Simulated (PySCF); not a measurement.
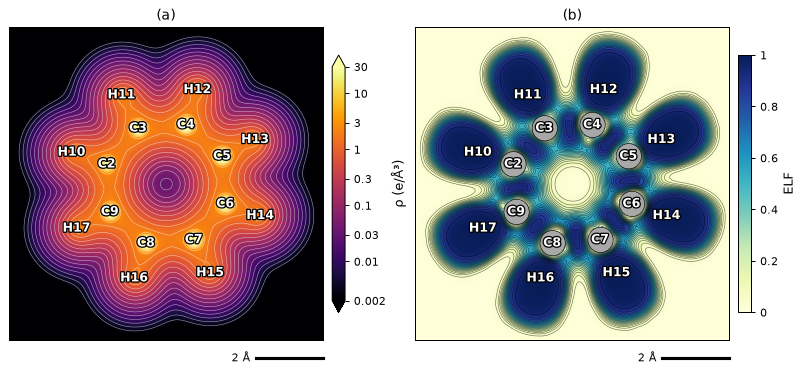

C₈H₁₂LaN₂ (charge −1). (a) electron density; (b) ELF on the plane of atoms C4, C5 and C6. Grey discs cover the atomic cores in the ELF map.

Core potentials replace the inner electrons of La.

Computed with RKS PBE, La lcecp-1-SVP with ECP46, C def2-SVP, H def2-SVP, N def2-SVP; non-relativistic Hamiltonian with scalar-relativistic core potentials where named; density fitting in PySCF.

Input file:

```
mol = gto.M(atom='''
La     0.00000     0.00000    -0.57697
C      1.86174     0.02428     1.64491
C      1.29872     1.32924     1.59309
C     -0.02810     1.85859     1.55574
C     -1.33886     1.29878     1.60947
C     -1.86174    -0.02428     1.64491
C     -1.29872    -1.32924     1.59309
C      0.02810    -1.85859     1.55574
C      1.33886    -1.29878     1.60947
H      2.96545     0.04171     1.61737
H      2.06701     2.11887     1.52029
H     -0.04059     2.95961     1.47105
H     -2.12934     2.06807     1.56036
H     -2.96545    -0.04171     1.61737
H     -2.06701    -2.11887     1.52029
H      0.04059    -2.95961     1.47105
H      2.12934    -2.06807     1.56036
N      1.67118    -0.19044    -2.24781
H      2.65721    -0.46956    -2.12943
H      1.57725     0.02517    -3.25184
N     -1.67118     0.19044    -2.24781
H     -2.65721     0.46956    -2.12943
H     -1.57725    -0.02517    -3.25184''',
    basis={'La': 'lcecp-1-SVP', 'C': 'def2-SVP', 'H': 'def2-SVP', 'N': 'def2-SVP'},
    ecp={'La': 'lcecp-1-SVP'},
    charge=-1, spin=0)
mf = dft.RKS(mol, xc='PBE')
mf.grids.atom_grid = (75, 302)  # f atoms: at least (60, 302), unpruned
mf = mf.density_fit()  # La AutoAux, C def2-universal-JKFIT, H def2-universal-JKFIT, N def2-universal-JKFIT
mf.conv_tol = 1e-09; mf.max_cycle = 55
mf.kernel(dm0)
```

Launched as:

```sh
OMP_NUM_THREADS=4 python run.py
```

### Interpret the plot.

- The plane passes through C and H nuclei.
- C–C (1.42 Å): ρ at the midpoint is about 1.9 e/Å³; the ELF peaks at about 0.95 between the atoms; localised, covalent bonding.
- C–H (1.10 Å): ρ at the midpoint is about 1.9 e/Å³; the ELF climbs to about 1 towards the hydrogen, as it does in any bond to H: an ordinary covalent bond to hydrogen.

The PySCF run behind this (23 atoms in its input) took 22 s on 4 threads of Arm Neoverse V1. The host was shared with other jobs, which can slow a run.
